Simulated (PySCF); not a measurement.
**Geometry relaxation, with input and output: C₃H₈Zn**

- system: C₃H₈Zn
- method: PBE0-D3(BJ)/def2-SVP geometry optimisation, gas phase (PySCF 2.14.0)

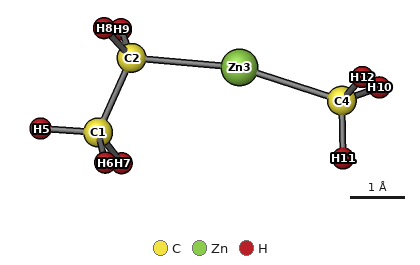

Figure 1. The starting structure (ball-and-stick view, seen at a tilt; atoms are numbered from 1 in the order of the input). Sticks mark near contacts.

Input:
```
{"job": {"xc": "PBE0", "basis": "def2-SVP", "d3": "d3bj", "grid": 2, "kind": "geom"}, "charge": 0, "multiplicity": 1}
C     -1.473914     1.003492    -0.946779
C     -0.129265     1.452996    -0.370547
Zn     0.851463    -0.172880     0.434137
C      1.441594    -2.009564     1.138080
H     -2.017489     1.855092    -1.362783
H     -2.104492     0.552789    -0.180637
H     -1.339476     0.275737    -1.746707
H     -0.313296     2.222959     0.380358
H      0.443860     1.933214    -1.164714
H      2.314537    -2.392389     0.617567
H      0.642672    -2.734911     1.005451
H      1.683804    -1.986535     2.196573
```

The first line tells a small driver script what to run in PySCF; the rest is the geometry in Å.

Machine: 1 CPU thread, shared host.

Command:
```bash
OMP_NUM_THREADS=1 python <driver script> task.json out
```

The program's output:
```
step   0  E = -1897.77345346  max force = 0.026182
step   1  E = -1897.78021476  max force = 0.004544
step   2  E = -1897.78069860  max force = 0.004270
step   3  E = -1897.78089179  max force = 0.001206
step   4  E = -1897.78100039  max force = 0.001625
step   5  E = -1897.78103335  max force = 0.001559
step   6  E = -1897.78104785  max force = 0.000448
optimisation converged
```

Trajectory as extended XYZ (Å, eV, eV/Å), 7 frames, from step=0 to step=6:
```
12
Properties=species:S:1:pos:R:3:forces:R:3 step=0 energy=-51641.04602
C    -1.4739    1.0035   -0.9468    0.5475   0.1951   0.2400
C    -0.1293    1.4530   -0.3705    0.1598  -1.1394   0.2918
Zn    0.8515   -0.1729    0.4341   -0.3367  -0.2156  -0.0743
C     1.4416   -2.0096    1.1381   -0.2951   1.3463  -0.4604
H    -2.0175    1.8551   -1.3628   -0.2971   0.2271  -0.1869
H    -2.1045    0.5528   -0.1806   -0.3300  -0.2076   0.2088
H    -1.3395    0.2757   -1.7467   -0.0716  -0.3031  -0.3120
H    -0.3133    2.2230    0.3804    0.1112   0.2373   0.4019
H     0.4439    1.9332   -1.1647    0.4272   0.1219  -0.2097
H     2.3145   -2.3924    0.6176    0.4498  -0.1081  -0.3337
H     0.6427   -2.7349    1.0054   -0.4625  -0.2692  -0.1153
H     1.6838   -1.9865    2.1966    0.0977   0.1153   0.5499
12
Properties=species:S:1:pos:R:3:forces:R:3 step=1 energy=-51641.23000
C    -1.4822    1.0131   -0.9520    0.0942   0.0800   0.0269
C    -0.1180    1.3592   -0.3426   -0.2204  -0.2337  -0.0434
Zn    0.7288   -0.2560    0.4107    0.1077   0.0513   0.0216
C     1.4468   -1.9390    1.1226   -0.1759   0.1040  -0.0863
H    -1.9868    1.9030   -1.3659   -0.0466  -0.0012  -0.0256
H    -2.1670    0.5771   -0.2072   -0.0514  -0.0257  -0.0140
H    -1.3916    0.2869   -1.7755   -0.0463  -0.0309  -0.0210
H    -0.2642    2.1268    0.4370    0.1451  -0.0033   0.0446
H     0.5117    1.8215   -1.1221    0.1275  -0.0059   0.0911
H     2.3411   -2.2880    0.5838    0.0460   0.0477  -0.0275
H     0.6815   -2.7262    1.0185   -0.0063  -0.0402   0.0062
H     1.6999   -1.8783    2.1924    0.0265   0.0578   0.0274
12
Properties=species:S:1:pos:R:3:forces:R:3 step=2 energy=-51641.24317
C    -1.4895    1.0167   -0.9563    0.0895   0.1066   0.0205
C    -0.1206    1.3355   -0.3378   -0.2196  -0.1090  -0.0729
Zn    0.7214   -0.2656    0.4091    0.0381   0.0228   0.0040
C     1.4428   -1.9284    1.1190   -0.0558  -0.0417  -0.0050
H    -1.9820    1.9152   -1.3687   -0.0060  -0.0018  -0.0052
H    -2.1894    0.5858   -0.2213    0.0041  -0.0040   0.0018
H    -1.4135    0.2931   -1.7848    0.0022  -0.0068   0.0053
H    -0.2386    2.0973    0.4525    0.0410   0.0070   0.0151
H     0.5355    1.7908   -1.0997    0.0421   0.0040   0.0191
H     2.3431   -2.2607    0.5775    0.0164   0.0180   0.0040
H     0.6894   -2.7293    1.0229    0.0293  -0.0101   0.0136
H     1.7013   -1.8505    2.1874    0.0186   0.0149  -0.0004
12
Properties=species:S:1:pos:R:3:forces:R:3 step=3 energy=-51641.24843
C    -1.5022    1.0353   -0.9665    0.0124   0.0544  -0.0069
C    -0.1338    1.3136   -0.3386   -0.0620  -0.0278  -0.0189
Zn    0.7075   -0.2860    0.4072   -0.0206  -0.0112  -0.0071
C     1.4506   -1.9336    1.1245    0.0111  -0.0416   0.0166
H    -1.9741    1.9470   -1.3748    0.0132  -0.0017   0.0049
H    -2.2165    0.6128   -0.2400    0.0124   0.0040   0.0010
H    -1.4391    0.3161   -1.8002    0.0077   0.0027   0.0094
H    -0.2287    2.0701    0.4606   -0.0071   0.0085   0.0034
H     0.5445    1.7618   -1.0859    0.0012   0.0064  -0.0130
H     2.3578   -2.2466    0.5819    0.0019   0.0033   0.0094
H     0.7179   -2.7546    1.0418    0.0222   0.0038   0.0081
H     1.7161   -1.8359    2.1900    0.0077  -0.0009  -0.0069
12
Properties=species:S:1:pos:R:3:forces:R:3 step=4 energy=-51641.25138
C    -1.5182    1.0610   -0.9799   -0.0444   0.0021  -0.0238
C    -0.1506    1.2893   -0.3405    0.0835   0.0110   0.0371
Zn    0.6863   -0.3163    0.4047   -0.0560  -0.0290  -0.0139
C     1.4646   -1.9451    1.1342    0.0437   0.0045   0.0134
H    -1.9593    1.9909   -1.3812    0.0146   0.0006   0.0058
H    -2.2498    0.6513   -0.2636    0.0085   0.0062   0.0019
H    -1.4706    0.3489   -1.8207    0.0068   0.0047   0.0050
H    -0.2250    2.0400    0.4674   -0.0280   0.0035  -0.0055
H     0.5483    1.7294   -1.0749   -0.0221   0.0037  -0.0211
H     2.3788   -2.2358    0.5905   -0.0055  -0.0051   0.0045
H     0.7583   -2.7893    1.0680    0.0019   0.0040   0.0005
H     1.7370   -1.8244    2.1958   -0.0031  -0.0062  -0.0040
12
Properties=species:S:1:pos:R:3:forces:R:3 step=5 energy=-51641.25228
C    -1.5247    1.0730   -0.9858   -0.0375  -0.0117  -0.0167
C    -0.1565    1.2784   -0.3406    0.0801   0.0157   0.0329
Zn    0.6732   -0.3330    0.4032   -0.0427  -0.0226  -0.0102
C     1.4718   -1.9508    1.1390    0.0321   0.0182   0.0050
H    -1.9491    2.0121   -1.3833    0.0066   0.0006   0.0022
H    -2.2644    0.6707   -0.2739    0.0022   0.0040   0.0013
H    -1.4840    0.3648   -1.8299    0.0025   0.0022   0.0010
H    -0.2264    2.0271    0.4698   -0.0155   0.0002  -0.0048
H     0.5477    1.7151   -1.0722   -0.0146   0.0016  -0.0093
H     2.3884   -2.2322    0.5945   -0.0045  -0.0043   0.0005
H     0.7775   -2.8050    1.0802   -0.0042  -0.0002  -0.0010
H     1.7463   -1.8202    2.1989   -0.0046  -0.0038  -0.0008
12
Properties=species:S:1:pos:R:3:forces:R:3 step=6 energy=-51641.25267
C    -1.5279    1.0802   -0.9892   -0.0066  -0.0093  -0.0014
C    -0.1584    1.2719   -0.3398    0.0230   0.0105   0.0072
Zn    0.6622   -0.3451    0.4018   -0.0138  -0.0084  -0.0030
C     1.4759   -1.9541    1.1416    0.0076   0.0112  -0.0014
H    -1.9409    2.0251   -1.3845   -0.0009   0.0002  -0.0013
H    -2.2727    0.6836   -0.2796   -0.0011   0.0012   0.0005
H    -1.4914    0.3742   -1.8352   -0.0004  -0.0003  -0.0007
H    -0.2274    2.0197    0.4714    0.0002  -0.0015  -0.0010
H     0.5476    1.7067   -1.0709   -0.0015  -0.0002   0.0019
H     2.3935   -2.2301    0.5963   -0.0013  -0.0009  -0.0014
H     0.7888   -2.8144    1.0874   -0.0029  -0.0024  -0.0003
H     1.7507   -1.8177    2.2006   -0.0024  -0.0001   0.0009
```

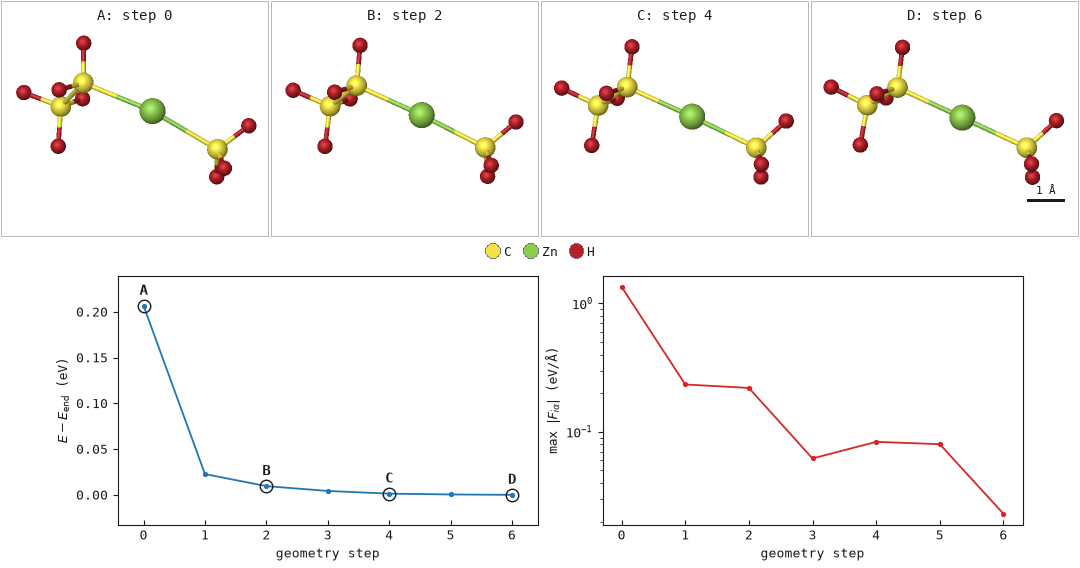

Figure 2. Frames of the relaxation (ball-and-stick view, seen at a tilt) above the curves, on which the letters mark them (steps are counted from 0).

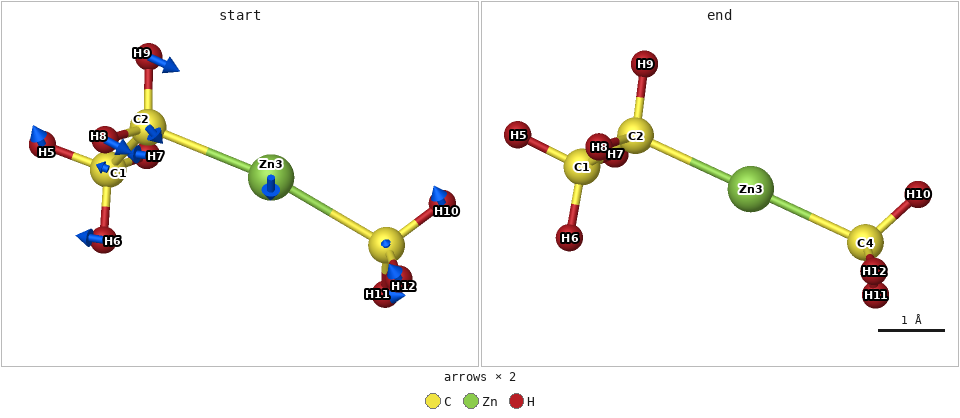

Figure 3. Before (left) and after (right) the relaxation, at one scale (ball-and-stick view, seen at a tilt). The blue arrows give the displacements, magnified 2 times. The energy falls by 0.207 eV in 6 geometry steps. Largest force component: 1.3 eV/Å at the start, 0.023 eV/Å at the end. H9 moves most after the best rigid fit: 0.27 Å. By element the largest moves are H 0.27 Å, Zn 0.26 Å, C 0.19 Å. Among the contacts that change: Zn3–C4 2.054 → 1.949 Å, C2–Zn3 2.062 → 1.959 Å, C2–H8 1.091 → 1.105 Å, C1–H5 1.093 → 1.104 Å. Among the angles that change: C2–Zn3–C4 167.3° → 179.9°, C1–C2–Zn3 109.5° → 115.6°, Zn3–C2–H8 111.6° → 107.9°. (Atoms are counted from 1 in the order of the input.)

Key numbers:

| quantity | value |
| --- | --- |
| outcome | converged |
| total energy | −1897.781048 hartree |
| dipole moment | 0.12 D |
| point group | C1 |
| wall time | 80 s |
| peak memory | 0.57 GiB |

Hardware used: one thread of Arm Neoverse N1. The machine was shared with other jobs.
